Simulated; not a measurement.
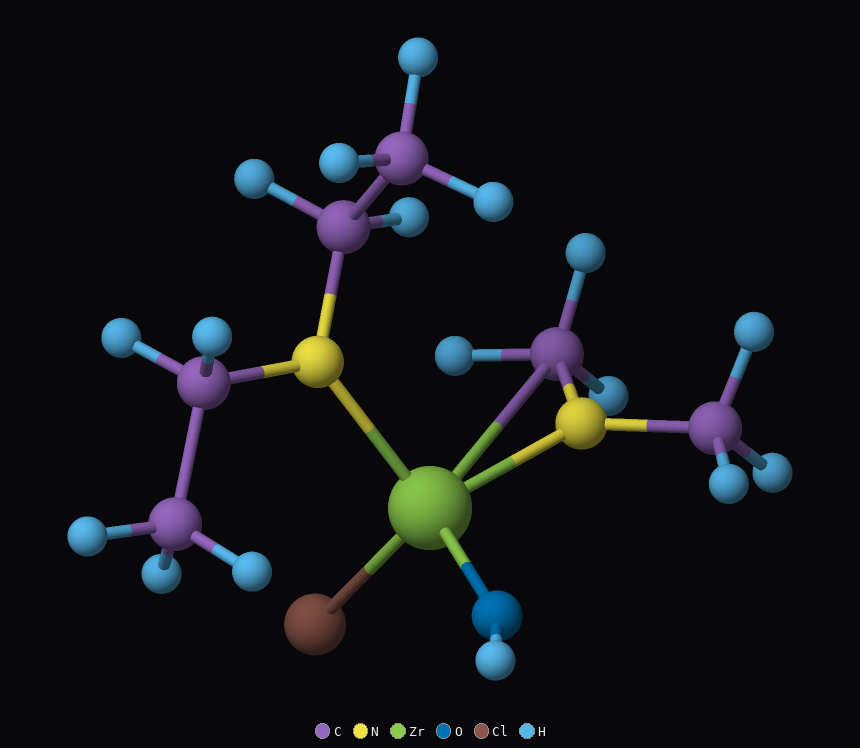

The species is neutral and a spin singlet. The computed structure is the end point of a PBE0-D4/def2-TZVP optimisation. No frequency run is at hand to confirm it as a minimum. Program: an electronic-structure code.

Compare HOMO–LUMO gap (eV), dipole (D) at these levels: B3LYP-D4/def2-TZVPP; PBE-D4/def2-TZVPP; r2SCAN-D4/def2-TZVPP; ωB97M-V/def2-TZVPP.

```tsv
level	HOMO–LUMO gap (eV)	dipole (D)
B3LYP-D4/def2-TZVPP	5.62	3.28
PBE-D4/def2-TZVPP	3.92	3.29
r2SCAN-D4/def2-TZVPP	4.34	3.36
ωB97M-V/def2-TZVPP	9.55	3.24
```

Time and hardware: 4 timed runs behind this (inputs of 28 atoms) took 10 to 15 s of wall time each, on one NVIDIA H100 GPU, with 11 threads (processor not recorded). The program was a development build.
